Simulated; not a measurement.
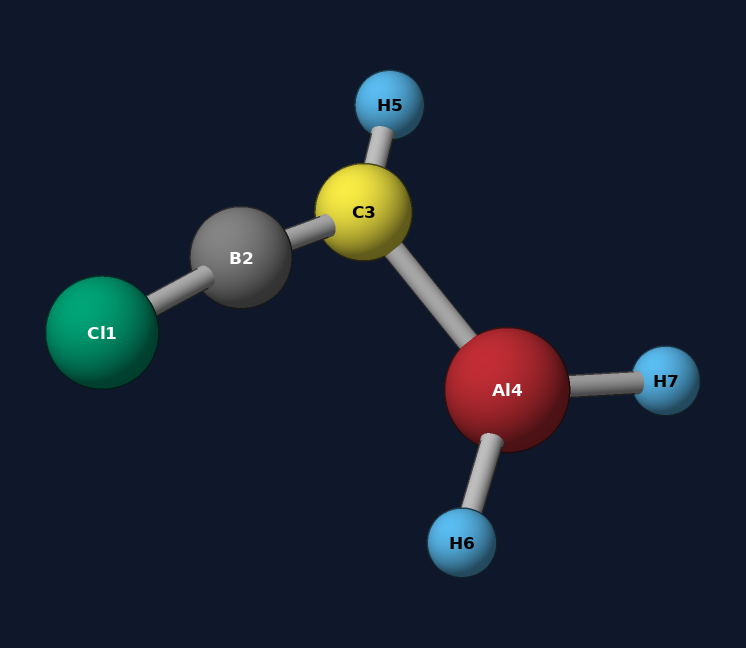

The questions are on Mulliken charges. The geometry was computed by an optimisation with PBE-D4/def2-SVP. No frequency run is at hand to confirm it as a minimum. Level of theory: RKS PBE-D4/def2-SVP.

List the Mulliken charges.

```csv
atom,value (e)
Cl1,0.06
B2,−0.10
C3,−0.18
Al4,0.40
H5,0.09
H6,−0.14
H7,−0.13
```

Mulliken values depend strongly on the basis set and can even reverse the polarity of a bond.

The run behind this (7 atoms in its input) needed 21 s of wall time on 2 threads of Arm Neoverse V1. The host was shared, and the program was a development build.
